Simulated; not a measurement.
Geometry relaxation of C3H10OSi (part 1 of 2)

C3H10OSi (molecule in a box, 15 atoms in the cell), computed with DFT PBE, scalar-relativistic, plane waves, PAW, no spin polarisation.

It belongs to a series of runs on one base structure; here: gas reference in a box.

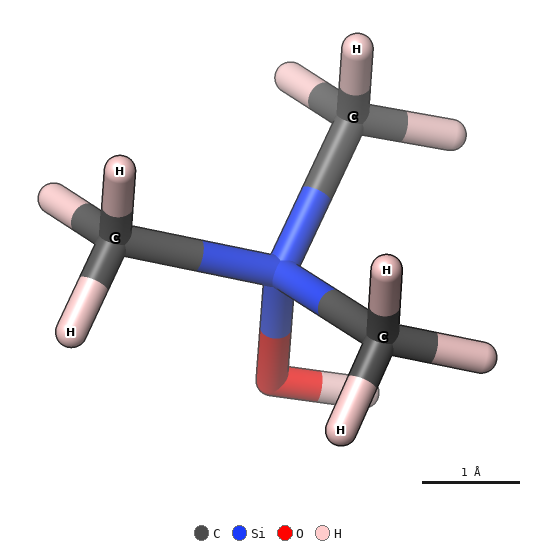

The starting structure (stick view of the molecule without its box, seen at a tilt). Bond lengths as drawn: C–H 1.07 to 1.14 Å, C–Si 1.84 to 1.88 Å, H–O 1.00 Å and O–Si 1.74 Å.

Summary

- outcome: converged
- electrons treated: 32
- free energy: −2118.4337 eV
- Fermi energy: −3.530 eV
- gap on the k-point mesh: 5.71 eV
- final volume: 3590.96 Å³
- largest force (length of the vector) at the end: 0.008 eV/Å
- hardware: 4 threads of Intel Xeon @ 2.50GHz (Skylake/Cascade Lake), 64 GiB of memory available, shared host
- wall time: 41 s (CPU time 2.2 min)
- peak memory: 1.8 GiB

The input
```yaml
crystal:
  lattice:
    - [14.9379774446, 0.0, 0.0]
    - [0.0, 15.7802694142, 0.0]
    - [0.0, 0.0, 15.2336620807]
  atoms:
    - { symbol: C, position: [0.4473949978, 0.6019293721, 0.4591984451] }
    - { symbol: Si, position: [0.4704042883, 0.4953445171, 0.5030603511] }
    - { symbol: C, position: [0.4421909973, 0.4124046426, 0.4214576488] }
    - { symbol: C, position: [0.5928239979, 0.4876481256, 0.5291767294] }
    - { symbol: O, position: [0.4093676106, 0.478166135, 0.5989584407] }
    - { symbol: H, position: [0.4851562605, 0.612469973, 0.3982791709] }
    - { symbol: H, position: [0.4644394913, 0.6514634918, 0.5081639136] }
    - { symbol: H, position: [0.3746678945, 0.6076672532, 0.444484174] }
    - { symbol: H, position: [0.4564115979, 0.3485365082, 0.4477868642] }
    - { symbol: H, position: [0.4801238435, 0.4232377332, 0.3610425366] }
    - { symbol: H, position: [0.3681890685, 0.4174032514, 0.4052387836] }
    - { symbol: H, position: [0.6071353642, 0.422422092, 0.5572874892] }
    - { symbol: H, position: [0.6318109315, 0.4971459574, 0.4709207312] }
    - { symbol: H, position: [0.611550653, 0.5354089862, 0.5792681726] }
    - { symbol: H, position: [0.4284815532, 0.5248346538, 0.6389574634] }
  symmetry: { detect: false }
basis:
  ecutwfc: 420
kpoints:
  mp_grid: { grid: [1, 1, 1] }
hamiltonian:
  xc: pbe
scf:
  occupations: { method: gaussian, width: 0.005 }
output:
  forces: true
  eigenvalues: true
relax:
  adjacent_minimum: "off"
  f_tol: 0.01
  max_steps: 120
```

Run as:
```bash
dft run input.yaml --threads 4 --pin off --max-ram 11264MiB --backend cpu --events-out ev --progress --plain --runs-dir out
```

What the program printed
```
Engine: dft, x86_64-unknown-linux-gnu
Pseudopotentials: kind: paw
Pseudopotential: C, paw, valence charge 4, recommended cutoff 420 eV (normal), C.paw
Pseudopotential: Si, paw, valence charge 4, recommended cutoff 420 eV (normal), Si.paw
Pseudopotential: O, paw, valence charge 6, recommended cutoff 420 eV (normal), O.paw
Pseudopotential: H, paw, valence charge 1, recommended cutoff 420 eV (normal), H.paw
Functional definition: PBE
  parameter kappa = 0.804
  parameter beta = 0.06672455060314922
  exchange = pbe_x(kappa = kappa, mu = beta*pi^2/3)
  correlation = pbe_c(beta = beta)
Crystal: 15 atoms, lattice volume = 3590.960 Å³
Basis set: ecut = 420 eV, 70227 PW (Γ), exchange–correlation on 200×216×216 points (8 copies of the dense FFT grid, shifted against one another)
Bands: 31, of which v1, the nominal top of the filled ones, is band 16 counted from 1 (15 counted from 0)
Symmetry: 1 space group operations
k-points: 1
Non-local potential: C, projectors of the file, l = 0: 2, l = 1: 2, l = 2: 1
Non-local potential: Si, projectors of the file, l = 0: 2, l = 1: 2, l = 2: 2
Non-local potential: O, projectors of the file, l = 0: 2, l = 1: 2, l = 2: 1
Non-local potential: H, projectors of the file, l = 0: 2, l = 1: 1
PAW form: soft (Blöchl's): semilocal exchange-correlation on the pseudo side does not see the compensation charge
PAW one-centre angular grid: C, 110 points (default); XC on 64 Gauss nodes
PAW one-centre angular grid: Si, 110 points (default); XC on 64 Gauss nodes
PAW one-centre angular grid: O, 110 points (default); XC on 64 Gauss nodes
PAW one-centre angular grid: H, 110 points (default); XC on 64 Gauss nodes
Initial density: superposition of atomic densities (neutral atoms: chi_scale 0, normalization atom), corrected by the library's trained network
Initial wavefunctions: pseudopotential atomic-orbital guess
Functional: x = pbe(κ = 0.804, μ = 0.2195149727645171), c = pbe(β = 0.06672455060314922)
SCF iter   1: F=—  HF=-2118.197490 eV  |F-HF|=—  |Δ(HF+E_count)|=         —  Δρ=6.90e-4  dr2=4.42e-2  ethr=1.77e-3  ⟨swp⟩=12.0  Hψ=275  notcnv=0  defer=3
preconditioner: auto → Resta (q_TF=auto, 1.242 Å⁻¹)  ε∞=1.1  [insulator: Δε(μ)=5.532 eV  Ē_g=9.637 eV  σ=0.005 eV  W_gap=1.00  n_scr=112 (ndim 8)  ℏωp=3.0 eV  f_vac=0.894  D(μ)=0.00/eV (n_scr^D=0)  ε∞_Penn≈1.1  vacuum switching on, ρ_ref=6.7e-3 e/Å³]
SCF iter   2: F=—  HF=-2118.206790 eV  |F-HF|=—  |Δ(HF+E_count)|=   9.30e-3  Δρ=4.11e-4  dr2=8.77e-3  ethr=1.38e-4  ⟨swp⟩=3.0  Hψ=62  notcnv=0  defer=8
SCF iter   3: F=—  HF=-2118.214126 eV  |F-HF|=—  |Δ(HF+E_count)|=   7.34e-3  Δρ=1.48e-4  dr2=1.35e-3  ethr=2.74e-5  ⟨swp⟩=4.0  Hψ=58  notcnv=0  defer=8
SCF iter   4: F=—  HF=-2118.216357 eV  |F-HF|=—  |Δ(HF+E_count)|=   2.23e-3  Δρ=5.03e-5  dr2=7.06e-5  ethr=4.21e-6  ⟨swp⟩=7.0  Hψ=76  notcnv=0  defer=8
SCF iter   5: F=—  HF=-2118.216469 eV  |F-HF|=—  |Δ(HF+E_count)|=   1.11e-4  Δρ=3.24e-5  dr2=3.62e-5  ethr=2.21e-7  ⟨swp⟩=5.0  Hψ=71  notcnv=0  defer=8
SCF iter   6: F=—  HF=-2118.216471 eV  |F-HF|=—  |Δ(HF+E_count)|=   2.05e-6  Δρ=1.19e-5  dr2=5.11e-6  ethr=1.13e-7  ⟨swp⟩=3.0  Hψ=43  notcnv=0  defer=8
SCF iter   7: F=-2118.216473 eV  HF=-2118.216472 eV  |F-HF|=1.50e-7  |Δ(HF+E_count)|=   1.81e-6  Δρ=2.21e-6  dr2=2.02e-7  ethr=7.81e-9  ⟨swp⟩=26.0  Hψ=345  notcnv=0
SCF 1 converged in 7 iterations: F = -2118.216473 eV  dr2 = 2.02e-7
  greatest PAW one-centre occupation: 0.865 electrons in one spin orbital (limit 2), on the O atom at site 4 (counted from 0), in its partial waves of l = 0
relax step   1: F+E_penalty+E_count = -2118.21647257 eV  Δ(F+E_penalty+E_count) = +0.000e0 eV  max|allowed force component| = 1.437e0 eV/Å  Δτ_max = 0.0000 Å  (7 SCF iters, dr2 threshold 2.50e-6 eV, accepted)
Initial density: handed on by an earlier stage of this run
Initial wavefunctions: those handed on with the density
iter 1 solved again at ethr=4.92e-4 eV; its pass at ethr=3.10e-3 eV (dr2=1.57e-1 eV) is discarded
SCF iter   1: F=—  HF=-2118.415359 eV  |F-HF|=—  |Δ(HF+E_count)|=         —  Δρ=2.83e-3  dr2=1.73e-1  ethr=4.92e-4  ⟨swp⟩=1.0  Hψ=132  notcnv=0  defer=8
eigensolver tolerance schedule calibrated: the retry pair's looser diagonalisation under-reported the residual by θ = 0.09 (0.11/decade); ethr = c·dr2/N_el runs at the constant in force after the calibration composes with the one it found (an armed cap, an earlier calibration), c = 7.9e-2
preconditioner: auto → Resta (q_TF=auto, 1.242 Å⁻¹)  ε∞=1.1  [insulator: Δε(μ)=5.687 eV  Ē_g=11.192 eV  σ=0.005 eV  W_gap=1.00  n_scr=112 (ndim 8)  ℏωp=3.4 eV  f_vac=0.922  D(μ)=0.00/eV (n_scr^D=0)  ε∞_Penn≈1.1  vacuum switching on, ρ_ref=9.1e-3 e/Å³]
SCF iter   2: F=—  HF=-2118.375000 eV  |F-HF|=—  |Δ(HF+E_count)|=   4.04e-2  Δρ=1.24e-3  dr2=2.40e-2  ethr=4.28e-4  ⟨swp⟩=4.0  Hψ=56  notcnv=0  defer=8
SCF iter   3: F=—  HF=-2118.374404 eV  |F-HF|=—  |Δ(HF+E_count)|=   5.97e-4  Δρ=6.37e-4  dr2=7.45e-3  ethr=5.94e-5  ⟨swp⟩=4.0  Hψ=60  notcnv=0  defer=8
SCF iter   4: F=—  HF=-2118.373641 eV  |F-HF|=—  |Δ(HF+E_count)|=   7.62e-4  Δρ=2.11e-4  dr2=5.65e-4  ethr=1.84e-5  ⟨swp⟩=4.0  Hψ=70  notcnv=0  defer=8
SCF iter   5: F=—  HF=-2118.373761 eV  |F-HF|=—  |Δ(HF+E_count)|=   1.19e-4  Δρ=3.87e-5  dr2=3.01e-5  ethr=1.40e-6  ⟨swp⟩=5.0  Hψ=57  notcnv=0  defer=8
SCF iter   6: F=-2118.373766 eV  HF=-2118.373767 eV  |F-HF|=4.37e-7  |Δ(HF+E_count)|=   5.84e-6  Δρ=9.31e-6  dr2=2.11e-6  ethr=7.45e-8  ⟨swp⟩=19.0  Hψ=251  notcnv=0
SCF 2 converged in 6 iterations: F = -2118.373766 eV  dr2 = 2.11e-6
  greatest PAW one-centre occupation: 0.866 electrons in one spin orbital (limit 2), on the O atom at site 4 (counted from 0), in its partial waves of l = 0
relax step   2: F+E_penalty+E_count = -2118.37376611 eV  Δ(F+E_penalty+E_count) = -1.573e-1 eV  max|allowed force component| = 8.043e-1 eV/Å  Δτ_max = 0.0818 Å  (6 SCF iters, dr2 threshold 1.00e-4 eV, accepted)
SCF iter   1: F=—  HF=-2118.431354 eV  |F-HF|=—  |Δ(HF+E_count)|=         —  Δρ=1.82e-3  dr2=6.92e-2  ethr=3.08e-3  ⟨swp⟩=4.0  Hψ=92  notcnv=0  defer=1
preconditioner: auto → Resta (q_TF=auto, 1.242 Å⁻¹)  ε∞=1.1  [insulator: Δε(μ)=5.737 eV  Ē_g=11.225 eV  σ=0.005 eV  W_gap=1.00  n_scr=112 (ndim 8)  ℏωp=3.4 eV  f_vac=0.922  D(μ)=0.00/eV (n_scr^D=0)  ε∞_Penn≈1.1  vacuum switching on, ρ_ref=9.1e-3 e/Å³]
SCF iter   2: F=—  HF=-2118.412546 eV  |F-HF|=—  |Δ(HF+E_count)|=   1.88e-2  Δρ=7.67e-4  dr2=1.12e-2  ethr=2.16e-4  ⟨swp⟩=3.0  Hψ=67  notcnv=0  defer=8
SCF iter   3: F=—  HF=-2118.412319 eV  |F-HF|=—  |Δ(HF+E_count)|=   2.26e-4  Δρ=4.31e-4  dr2=3.69e-3  ethr=3.50e-5  ⟨swp⟩=4.0  Hψ=54  notcnv=0  defer=8
SCF iter   4: F=—  HF=-2118.411919 eV  |F-HF|=—  |Δ(HF+E_count)|=   4.00e-4  Δρ=1.08e-4  dr2=1.67e-4  ethr=1.15e-5  ⟨swp⟩=3.0  Hψ=56  notcnv=0  defer=8
SCF iter   5: F=-2118.411965 eV  HF=-2118.411969 eV  |F-HF|=3.25e-6  |Δ(HF+E_count)|=   4.98e-5  Δρ=2.66e-5  dr2=1.75e-5  ethr=1.26e-7  ⟨swp⟩=18.0  Hψ=278  notcnv=0
SCF 3 converged in 5 iterations: F = -2118.411965 eV  dr2 = 1.75e-5
  greatest PAW one-centre occupation: 0.864 electrons in one spin orbital (limit 2), on the O atom at site 4 (counted from 0), in its partial waves of l = 0
relax step   3: F+E_penalty+E_count = -2118.41196528 eV  Δ(F+E_penalty+E_count) = -3.820e-2 eV  max|allowed force component| = 7.228e-1 eV/Å  Δτ_max = 0.1297 Å  (5 SCF iters, dr2 threshold 4.04e-5 eV, accepted)
SCF iter   1: F=—  HF=-2118.437435 eV  |F-HF|=—  |Δ(HF+E_count)|=         —  Δρ=1.05e-3  dr2=2.13e-2  ethr=5.65e-4  ⟨swp⟩=4.0  Hψ=78  notcnv=0  defer=8
preconditioner: auto → Resta (q_TF=auto, 1.242 Å⁻¹)  ε∞=1.1  [insulator: Δε(μ)=5.707 eV  Ē_g=11.159 eV  σ=0.005 eV  W_gap=1.00  n_scr=112 (ndim 8)  ℏωp=3.4 eV  f_vac=0.923  D(μ)=0.00/eV (n_scr^D=0)  ε∞_Penn≈1.1  vacuum switching on, ρ_ref=9.0e-3 e/Å³]
SCF iter   2: F=—  HF=-2118.432196 eV  |F-HF|=—  |Δ(HF+E_count)|=   5.24e-3  Δρ=4.72e-4  dr2=2.53e-3  ethr=6.67e-5  ⟨swp⟩=3.0  Hψ=60  notcnv=0  defer=8
SCF iter   3: F=—  HF=-2118.432430 eV  |F-HF|=—  |Δ(HF+E_count)|=   2.34e-4  Δρ=1.65e-4  dr2=4.95e-4  ethr=7.89e-6  ⟨swp⟩=5.0  Hψ=60  notcnv=0  defer=8
SCF iter   4: F=-2118.432404 eV  HF=-2118.432425 eV  |F-HF|=2.18e-5  |Δ(HF+E_count)|=   4.62e-6  Δρ=5.70e-5  dr2=6.30e-5  ethr=3.13e-7  ⟨swp⟩=17.0  Hψ=285  notcnv=0
SCF 4 converged in 4 iterations: F = -2118.432404 eV  dr2 = 6.30e-5
relax step   4: F+E_penalty+E_count = -2118.43240360 eV  Δ(F+E_penalty+E_count) = -2.044e-2 eV  max|allowed force component| = 1.336e-1 eV/Å  Δτ_max = 0.0383 Å  (4 SCF iters, dr2 threshold 1.00e-4 eV, accepted)
SCF iter   1: F=—  HF=-2118.434359 eV  |F-HF|=—  |Δ(HF+E_count)|=         —  Δρ=5.40e-4  dr2=4.63e-3  ethr=1.67e-4  ⟨swp⟩=3.0  Hψ=77  notcnv=0  defer=8
preconditioner: auto → Resta (q_TF=auto, 1.242 Å⁻¹)  ε∞=1.1  [insulator: Δε(μ)=5.704 eV  Ē_g=11.171 eV  σ=0.005 eV  W_gap=1.00  n_scr=112 (ndim 8)  ℏωp=3.4 eV  f_vac=0.923  D(μ)=0.00/eV (n_scr^D=0)  ε∞_Penn≈1.1  vacuum switching on, ρ_ref=9.1e-3 e/Å³]
SCF iter   2: F=—  HF=-2118.433430 eV  |F-HF|=—  |Δ(HF+E_count)|=   9.29e-4  Δρ=2.36e-4  dr2=7.45e-4  ethr=1.45e-5  ⟨swp⟩=3.0  Hψ=60  notcnv=0  defer=8
SCF iter   3: F=—  HF=-2118.433518 eV  |F-HF|=—  |Δ(HF+E_count)|=   8.80e-5  Δρ=1.21e-4  dr2=3.09e-4  ethr=2.33e-6  ⟨swp⟩=5.0  Hψ=61  notcnv=0  defer=8
SCF iter   4: F=—  HF=-2118.433469 eV  |F-HF|=—  |Δ(HF+E_count)|=   4.89e-5  Δρ=2.97e-5  dr2=1.09e-5  ethr=9.64e-7  ⟨swp⟩=3.0  Hψ=55  notcnv=0  defer=8
iter 5 did not close the SCF: its close was put off until two iterations running show no level that it waits for move by more than its bar (scf_convergence_deferred on its scf_iter line)
SCF iter   5: F=-2118.433474 eV  HF=-2118.433474 eV  |F-HF|=9.52e-8  |Δ(HF+E_count)|=   5.13e-6  Δρ=5.43e-6  dr2=8.11e-7  ethr=3.48e-9  ⟨swp⟩=16.0  Hψ=251  notcnv=0
iter 6 did not close the SCF: its close was put off until two iterations running show no level that it waits for move by more than its bar (scf_convergence_deferred on its scf_iter line)
SCF iter   6: F=-2118.433474 eV  HF=-2118.433474 eV  |F-HF|=1.36e-8  |Δ(HF+E_count)|=   2.03e-7  Δρ=1.44e-6  dr2=5.03e-8  ethr=2.54e-9  ⟨swp⟩=9.0  Hψ=174  notcnv=0
SCF iter   7: F=-2118.433475 eV  HF=-2118.433474 eV  |F-HF|=9.03e-10  |Δ(HF+E_count)|=   2.44e-8  Δρ=4.08e-7  dr2=4.74e-9  ethr=1.57e-10  ⟨swp⟩=7.0  Hψ=138  notcnv=0
SCF 5 converged in 7 iterations: F = -2118.433475 eV  dr2 = 4.74e-9
relax step   5: F+E_penalty+E_count = -2118.43347450 eV  Δ(F+E_penalty+E_count) = -1.071e-3 eV  max|allowed force component| = 6.931e-2 eV/Å  Δτ_max = 0.0160 Å  (7 SCF iters, dr2 threshold 1.11e-6 eV, accepted)
SCF iter   1: F=—  HF=-2118.433773 eV  |F-HF|=—  |Δ(HF+E_count)|=         —  Δρ=2.49e-4  dr2=8.94e-4  ethr=4.46e-5  ⟨swp⟩=3.0  Hψ=77  notcnv=0  defer=8
preconditioner: auto → Resta (q_TF=auto, 1.242 Å⁻¹)  ε∞=1.1  [insulator: Δε(μ)=5.708 eV  Ē_g=11.181 eV  σ=0.005 eV  W_gap=1.00  n_scr=112 (ndim 8)  ℏωp=3.4 eV  f_vac=0.923  D(μ)=0.00/eV (n_scr^D=0)  ε∞_Penn≈1.1  vacuum switching on, ρ_ref=9.1e-3 e/Å³]
SCF iter   2: F=—  HF=-2118.433652 eV  |F-HF|=—  |Δ(HF+E_count)|=   1.21e-4  Δρ=1.13e-4  dr2=1.42e-4  ethr=2.79e-6  ⟨swp⟩=3.0  Hψ=58  notcnv=0  defer=8
SCF iter   3: F=—  HF=-2118.433697 eV  |F-HF|=—  |Δ(HF+E_count)|=   4.52e-5  Δρ=2.28e-5  dr2=9.68e-6  ethr=4.43e-7  ⟨swp⟩=5.0  Hψ=50  notcnv=0  defer=8
SCF iter   4: F=—  HF=-2118.433699 eV  |F-HF|=—  |Δ(HF+E_count)|=   2.07e-6  Δρ=1.25e-5  dr2=4.40e-6  ethr=3.02e-8  ⟨swp⟩=2.0  Hψ=46  notcnv=0  defer=8
SCF iter   5: F=-2118.433698 eV  HF=-2118.433698 eV  |F-HF|=4.24e-8  |Δ(HF+E_count)|=   8.68e-7  Δρ=1.73e-6  dr2=6.86e-8  ethr=9.38e-10  ⟨swp⟩=14.0  Hψ=246  notcnv=0
SCF 6 converged in 5 iterations: F = -2118.433698 eV  dr2 = 6.86e-8
relax step   6: F+E_penalty+E_count = -2118.43369804 eV  Δ(F+E_penalty+E_count) = -2.235e-4 eV  max|allowed force component| = 7.164e-3 eV/Å  Δτ_max = 0.0099 Å  (5 SCF iters, dr2 threshold 3.00e-7 eV, accepted)
iter 1 solved again at ethr=2.07e-10 eV; its pass at ethr=3.10e-3 eV (dr2=6.63e-8 eV) is discarded
SCF iter   1: F=—  HF=-2118.433734 eV  |F-HF|=—  |Δ(HF+E_count)|=         —  Δρ=1.74e-6  dr2=6.64e-8  ethr=2.07e-10  ⟨swp⟩=1.0  Hψ=86  notcnv=0
preconditioner: auto → Resta (q_TF=auto, 1.242 Å⁻¹)  ε∞=1.1  [insulator: Δε(μ)=5.707 eV  Ē_g=11.201 eV  σ=0.005 eV  W_gap=1.00  n_scr=112 (ndim 8)  ℏωp=3.4 eV  f_vac=0.923  D(μ)=0.00/eV (n_scr^D=0)  ε∞_Penn≈1.1  vacuum switching on, ρ_ref=9.1e-3 e/Å³]
SCF iter   2: F=-2118.433698 eV  HF=-2118.433698 eV  |F-HF|=1.87e-8  |Δ(HF+E_count)|=   3.59e-5  Δρ=8.65e-7  dr2=1.28e-8  ethr=2.07e-10  ⟨swp⟩=10.0  Hψ=165  notcnv=0
SCF 7 converged in 2 iterations: F = -2118.433698 eV  dr2 = 1.28e-8
relax step   7: F+E_penalty+E_count = -2118.43369806 eV  Δ(F+E_penalty+E_count) = -1.871e-8 eV  max|allowed force component| = 7.152e-3 eV/Å  Δτ_max = 0.0000 Å  (2 SCF iters, accepted)
```

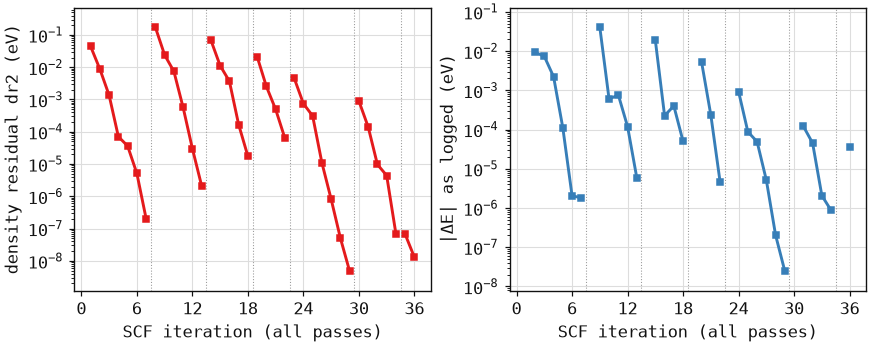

Convergence of the self-consistent field: density residual dr2 and size of the energy change against the SCF iteration. The dotted lines part the SCF passes of the relaxation: geometry steps, rejected trials and re-solves on a re-selected basis. The 7 passes take 2 to 7 iterations each, 36 in all.
